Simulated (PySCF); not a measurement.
Geometry relaxation, with input and output: GeH3SF (part 1 of 2)

GeH3SF, computed with RKS PBE0-D4/def2-TZVP, density fitting (PySCF 2.14.0).

The geometry is a transition state displaced along its imaginary mode. The reaction was set up to form F2–H4 and to break Ge1–F2 and S3–H4 (atoms counted from 1 in the order of the input); sticks are drawn by distance alone.

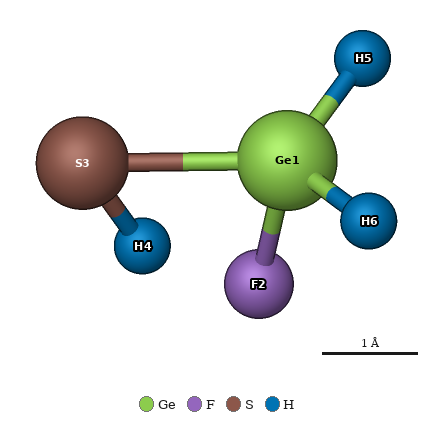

The starting structure (ball-and-stick view, seen at a tilt; atoms are numbered from 1 in the order of the input). Sticks mark near contacts. Bond lengths as drawn: F–Ge 1.79 Å, Ge–H 1.54 Å, Ge–S 2.15 Å and H–S 1.36 Å.

### Input
```python
import json, numpy as np
from pyscf import gto, scf, dft, mp, cc
EV, BOHR = 27.211386245988, 0.529177210903
mol = gto.M(atom="""
Ge -0.476279 0.029110 0.285768
F 1.296877 -0.212944 0.392625
S 0.020642 0.195717 -1.803903
H 1.036335 -0.029137 -0.923819
H -0.767807 1.256689 1.163758
H -1.109769 -1.239435 0.885471
""", basis="def2-tzvp", charge=0, spin=0, max_memory=7225, verbose=0)
def mean_field(mol, dm=None):
    mf = dft.RKS(mol, xc="pbe0").density_fit()
    mf.conv_tol = 1e-9; mf.grids.level = 4
    mf.kernel(dm0=dm)
    if not mf.converged: mf = mf.newton().run(mf.mo_coeff, mf.mo_occ)
    assert mf.converged
    return mf
def d4(mol):
    from pyscf.dispersion.dftd4 import DFTD4Dispersion
    real = gto.M(atom=[(mol.atom_pure_symbol(i), mol.atom_coord(i)) for i in range(6)], unit='B', charge=mol.charge, spin=None, basis='def2-svp', verbose=0)
    r = DFTD4Dispersion(real, xc="pbe0", atm=True).get_dispersion(grad=True); return r["energy"], r["gradient"]
def energy_and_gradient(mol, dm=None):
    mf = mean_field(mol, dm); e, g = d4(mol)
    return mf, (mf.e_tot + e) * EV, (mf.nuc_grad_method().kernel()[:6] + g) * EV / BOHR
out = {}
# rational-function steps on a BFGS-updated Hessian; the first Hessian (eV/A^2) comes from GFN2-xTB
H = np.load("h0.npy"); x = mol.atom_coords(unit="A").ravel(); dm = old = None; trust = 0.2; steps = []
for it in range(90):
    mol.set_geom_(x.reshape(-1, 3), unit="A"); mf, e, g = energy_and_gradient(mol, dm); g = g.ravel(); dm = mf.make_rdm1()
    print(f"relax step {it + 1}: E = {e:.6f} eV, largest force component {abs(g).max():.4f} eV/A", flush=True); steps.append([e, x.reshape(-1, 3).tolist(), (-g).reshape(-1, 3).tolist()])
    if abs(g).max() < 0.008: out['converged'] = True; break
    if old is not None:
        s, z = x - old[0], g - old[1]
        if s @ z > 1e-8: H = H + np.outer(z, z) / (s @ z) - np.outer(H @ s, H @ s) / (s @ H @ s)
        trust = max(0.03, trust / 2) if e > old[2] + 1e-4 else min(0.35, trust * 1.3)
    w, V = np.linalg.eigh(H); w = np.maximum(abs(w), 0.08); f = V.T @ g; M = np.diag(np.append(w, 0.0)); M[-1, :-1] = M[:-1, -1] = f
    dx = V @ (-f / (w - np.linalg.eigvalsh(M)[0])); big = np.linalg.norm(dx.reshape(-1, 3), axis=1).max(); dx *= min(1, trust / big)
    old = (x, g, e); x = x + dx
out.update(energy=e, forces=steps[-1][2], positions=steps[-1][1], steps=steps)
out['s2'] = mf.spin_square()[0]; out['nelec'] = mol.nelec
print(f"Total energy {out['energy']:.6f} eV, <S^2> {out['s2']:.4f}")
json.dump(out, open("out.json", "w"), default=float)
```

Command:
```bash
OMP_NUM_THREADS=4 python run.py
```

### What the program printed
```
relax step 1: E = -70107.766412 eV, largest force component 2.7202 eV/A
relax step 2: E = -70108.329154 eV, largest force component 1.9826 eV/A
relax step 3: E = -70108.739341 eV, largest force component 1.6127 eV/A
relax step 4: E = -70108.984451 eV, largest force component 0.9709 eV/A
relax step 5: E = -70108.991176 eV, largest force component 1.0285 eV/A
relax step 6: E = -70108.848419 eV, largest force component 1.8914 eV/A
relax step 7: E = -70108.969710 eV, largest force component 1.2483 eV/A
relax step 8: E = -70108.995508 eV, largest force component 0.7545 eV/A
relax step 9: E = -70109.040893 eV, largest force component 0.0549 eV/A
relax step 10: E = -70109.041698 eV, largest force component 0.0914 eV/A
relax step 11: E = -70109.036581 eV, largest force component 0.4845 eV/A
relax step 12: E = -70109.042319 eV, largest force component 0.1107 eV/A
relax step 13: E = -70109.041473 eV, largest force component 0.0805 eV/A
relax step 14: E = -70109.043242 eV, largest force component 0.0215 eV/A
relax step 15: E = -70109.043463 eV, largest force component 0.0149 eV/A
relax step 16: E = -70109.044309 eV, largest force component 0.0757 eV/A
relax step 17: E = -70109.045972 eV, largest force component 0.1501 eV/A
relax step 18: E = -70109.048760 eV, largest force component 0.1774 eV/A
relax step 19: E = -70109.052334 eV, largest force component 0.2136 eV/A
relax step 20: E = -70108.935228 eV, largest force component 2.0920 eV/A
relax step 21: E = -70109.052897 eV, largest force component 0.5777 eV/A
relax step 22: E = -70109.042816 eV, largest force component 0.6801 eV/A
relax step 23: E = -70109.054576 eV, largest force component 0.4546 eV/A
relax step 24: E = -70109.054143 eV, largest force component 0.3438 eV/A
relax step 25: E = -70109.057430 eV, largest force component 0.3545 eV/A
relax step 26: E = -70109.057783 eV, largest force component 0.3515 eV/A
relax step 27: E = -70109.058325 eV, largest force component 0.3941 eV/A
relax step 28: E = -70109.058993 eV, largest force component 0.3763 eV/A
relax step 29: E = -70109.059489 eV, largest force component 0.3782 eV/A
relax step 30: E = -70109.060001 eV, largest force component 0.3857 eV/A
relax step 31: E = -70109.060443 eV, largest force component 0.3861 eV/A
relax step 32: E = -70109.060846 eV, largest force component 0.3782 eV/A
relax step 33: E = -70109.061348 eV, largest force component 0.3646 eV/A
relax step 34: E = -70109.062006 eV, largest force component 0.3437 eV/A
relax step 35: E = -70109.063379 eV, largest force component 0.2982 eV/A
relax step 36: E = -70109.064703 eV, largest force component 0.3006 eV/A
relax step 37: E = -70109.066997 eV, largest force component 0.3601 eV/A
relax step 38: E = -70109.070316 eV, largest force component 0.4288 eV/A
relax step 39: E = -70109.073813 eV, largest force component 0.4052 eV/A
relax step 40: E = -70109.076543 eV, largest force component 0.3317 eV/A
relax step 41: E = -70109.081879 eV, largest force component 0.2130 eV/A
relax step 42: E = -70109.086877 eV, largest force component 0.2379 eV/A
relax step 43: E = -70109.090858 eV, largest force component 0.4824 eV/A
relax step 44: E = -70109.099722 eV, largest force component 0.2527 eV/A
relax step 45: E = -70109.102296 eV, largest force component 0.2648 eV/A
relax step 46: E = -70109.106522 eV, largest force component 0.3806 eV/A
relax step 47: E = -70109.109737 eV, largest force component 0.3331 eV/A
relax step 48: E = -70109.112698 eV, largest force component 0.4649 eV/A
relax step 49: E = -70109.119355 eV, largest force component 0.2142 eV/A
relax step 50: E = -70109.115887 eV, largest force component 0.5707 eV/A
relax step 51: E = -70109.125436 eV, largest force component 0.0618 eV/A
relax step 52: E = -70109.125380 eV, largest force component 0.2352 eV/A
relax step 53: E = -70109.129063 eV, largest force component 0.1043 eV/A
relax step 54: E = -70109.130360 eV, largest force component 0.0466 eV/A
relax step 55: E = -70109.131810 eV, largest force component 0.0714 eV/A
relax step 56: E = -70109.132184 eV, largest force component 0.0422 eV/A
relax step 57: E = -70109.132314 eV, largest force component 0.0296 eV/A
relax step 58: E = -70109.132331 eV, largest force component 0.0143 eV/A
relax step 59: E = -70109.132333 eV, largest force component 0.0091 eV/A
relax step 60: E = -70109.132335 eV, largest force component 0.0058 eV/A
```

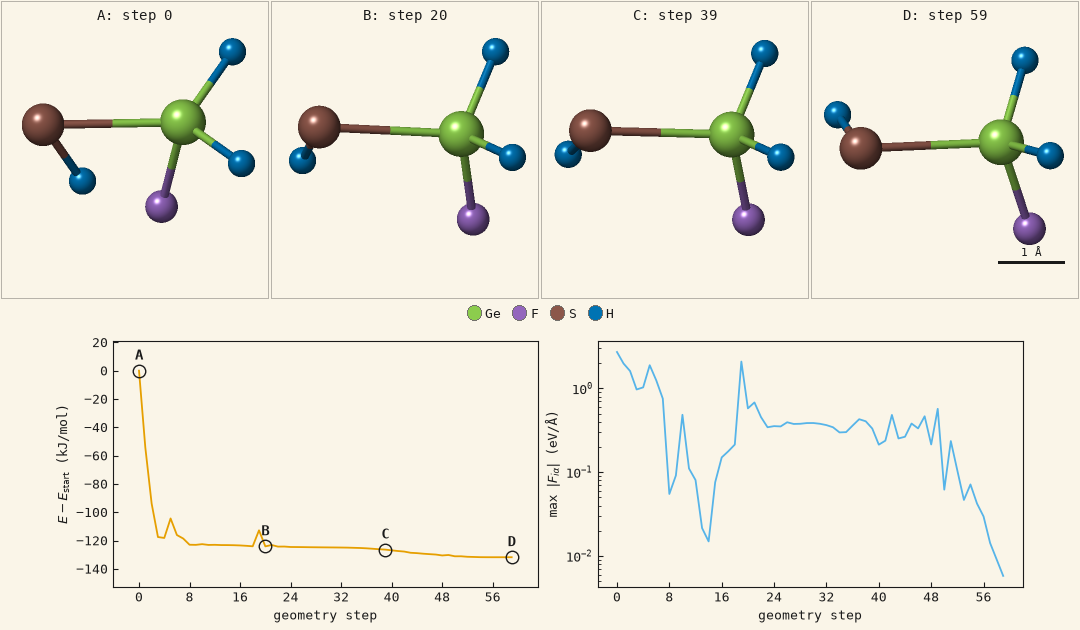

Frames of the relaxation (ball-and-stick view, seen at a tilt) above the curves, on which the letters mark them (the first geometry is step 0 here and step 1 in the log).

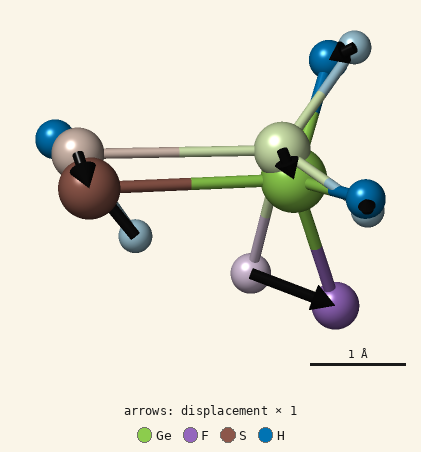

Start (faint) and end (solid) with the displacements as black arrows, at true length (ball-and-stick view, seen at a tilt). The two geometries are laid on each other by the best rigid fit. H4 moves most after the best rigid fit: 1.33 Å. Largest moves by element: H 1.33 Å, F 0.95 Å, S 0.43 Å, Ge 0.35 Å. Among the contacts that change: Ge1–F2 1.793 → 1.741 Å, Ge1–S3 2.154 → 2.200 Å, S3–H4 1.363 → 1.343 Å, Ge1–H5 1.537 → 1.531 Å. Among the angles that change: Ge1–S3–H4 62.1° → 94.0°, F2–Ge1–S3 80.8° → 109.3°, S3–Ge1–H6 122.4° → 108.0°. Over 59 geometry steps the energy falls by 131.8 kJ/mol. Largest force component: 2.7 eV/Å at the start, 0.0058 eV/Å at the end. (Atoms are counted from 1 in the order of the input.)

```
Total energy -70109.132335 eV, <S^2> 0.0000
```

### Trajectory as extended XYZ (Å, eV, eV/Å), 34 of the 60 frames kept, from step=1 to step=60
```
6
Properties=species:S:1:pos:R:3:forces:R:3 step=1 energy=-70107.76641
Ge   -0.4763    0.0291    0.2858   -0.6299   0.0014   0.5370
F     1.2969   -0.2129    0.3926    0.9652  -0.4417   2.7202
S     0.0206    0.1957   -1.8039   -1.6545   0.3596  -1.3116
H     1.0363   -0.0291   -0.9238    1.3808   0.0079  -1.6373
H    -0.7678    1.2567    1.1638   -0.0447   0.0451  -0.1448
H    -1.1098   -1.2394    0.8855   -0.0164   0.0278  -0.1636
6
Properties=species:S:1:pos:R:3:forces:R:3 step=3 energy=-70108.73934
Ge   -0.4155    0.0099    0.3934    1.1193  -0.1519   0.1143
F     1.3600   -0.2649    0.7301   -1.6127   0.1638   0.4413
S    -0.0355    0.2012   -1.7664    0.1984  -0.0501   0.2394
H     1.2146   -0.0156   -1.2556   -0.2533   0.1128  -0.7208
H    -0.8892    1.3170    1.0941    0.2330  -0.3521  -0.0754
H    -1.2346   -1.2473    0.8060    0.3151   0.2771  -0.0008
6
Properties=species:S:1:pos:R:3:forces:R:3 step=5 energy=-70108.99118
Ge   -0.3925    0.0060    0.4175    0.7943  -0.1713  -0.0227
F     1.2324   -0.2848    0.9960   -0.0864   0.0064  -0.0025
S    -0.1043    0.2188   -1.7564    0.9213  -0.1181  -0.0576
H     1.2585    0.0141   -1.5880   -1.0285   0.1539  -0.1125
H    -0.8190    1.2706    1.1124   -0.2648   0.4684   0.1586
H    -1.1689   -1.2237    0.8197   -0.3372  -0.3386   0.0394
6
Properties=species:S:1:pos:R:3:forces:R:3 step=6 energy=-70108.84842
Ge   -0.4270    0.0164    0.3446    1.6693  -0.3525   1.5384
F     1.1610   -0.2945    1.2324   -1.8019   0.3562  -1.0627
S     0.1619    0.1750   -1.7614   -1.8877   0.3082  -0.6765
H     1.3928   -0.0127   -1.4607    1.8914  -0.2905   0.4967
H    -0.9717    1.3168    0.9686    0.0664  -0.0666  -0.1599
H    -1.3097   -1.1980    0.6838    0.0653   0.0456  -0.1349
6
Properties=species:S:1:pos:R:3:forces:R:3 step=8 energy=-70108.99551
Ge   -0.4011    0.0070    0.4200    0.5254  -0.1333  -0.3997
F     1.1889   -0.2843    1.0407    0.3468  -0.0787   0.1609
S    -0.0565    0.2057   -1.7572    0.6257  -0.0766   0.0204
H     1.2921    0.0153   -1.5669   -0.7545   0.1071  -0.0755
H    -0.8342    1.2762    1.0849   -0.3345   0.5928   0.2211
H    -1.1918   -1.2168    0.7893   -0.4129  -0.4107   0.0738
6
Properties=species:S:1:pos:R:3:forces:R:3 step=10 energy=-70109.04170
Ge   -0.3816    0.0000    0.4189   -0.0333  -0.0674   0.0215
F     1.1961   -0.2942    1.0930   -0.0455  -0.0360   0.0019
S    -0.0269    0.2139   -1.7556    0.0609  -0.0179   0.0075
H     1.2921    0.0259   -1.5610   -0.0557   0.0166  -0.0301
H    -0.8838    1.2978    1.0601   -0.0214   0.0334   0.0090
H    -1.2634   -1.2206    0.7450    0.0914   0.0713  -0.0124
6
Properties=species:S:1:pos:R:3:forces:R:3 step=12 energy=-70109.04232
Ge   -0.3889    0.0177    0.4176   -0.0261  -0.1107  -0.0565
F     1.1748   -0.3221    1.0981    0.0124   0.0441   0.0127
S    -0.0419    0.1884   -1.7644   -0.0350   0.0120   0.0135
H     1.2755    0.0017   -1.5847    0.0403  -0.0016  -0.0001
H    -0.8825    1.3306    1.0323    0.0205   0.0479   0.0299
H    -1.2756   -1.1867    0.7605   -0.0139   0.0112  -0.0011
6
Properties=species:S:1:pos:R:3:forces:R:3 step=14 energy=-70109.04324
Ge   -0.3967    0.0132    0.4095   -0.0059  -0.0021   0.0080
F     1.1713   -0.2971    1.0957   -0.0035  -0.0018  -0.0016
S    -0.0486    0.1744   -1.7718    0.0199  -0.0104  -0.0010
H     1.2745    0.0154   -1.5899   -0.0215   0.0111  -0.0018
H    -0.8868    1.3326    1.0211    0.0046  -0.0040  -0.0034
H    -1.2816   -1.1903    0.7615    0.0038   0.0084  -0.0032
6
Properties=species:S:1:pos:R:3:forces:R:3 step=15 energy=-70109.04346
Ge   -0.4020    0.0181    0.4039   -0.0064   0.0128  -0.0149
F     1.1648   -0.2954    1.0905    0.0038  -0.0008   0.0013
S    -0.0574    0.1572   -1.7804   -0.0083  -0.0104   0.0110
H     1.2662    0.0140   -1.5973    0.0079   0.0106  -0.0003
H    -0.8840    1.3456    1.0048    0.0086  -0.0054  -0.0021
H    -1.2931   -1.1764    0.7655   -0.0081  -0.0052   0.0022
6
Properties=species:S:1:pos:R:3:forces:R:3 step=17 energy=-70109.04597
Ge   -0.4211    0.0341    0.3822   -0.0167   0.0860  -0.1436
F     1.1393   -0.2902    1.0755    0.0229  -0.0031   0.0076
S    -0.0918    0.0485   -1.8163    0.0081  -0.0277   0.1501
H     1.2387    0.0349   -1.6228   -0.0028   0.0309  -0.0277
H    -0.8591    1.4037    0.9250    0.0345  -0.0372  -0.0120
H    -1.3469   -1.1122    0.7933   -0.0478  -0.0469   0.0227
```

The PBE0-D4/def2-TZVP run behind this (6 atoms in its input) took 3.5 min (wall time) on 4 threads of AMD EPYC 9R45. The host was shared with other jobs, which can slow a run.
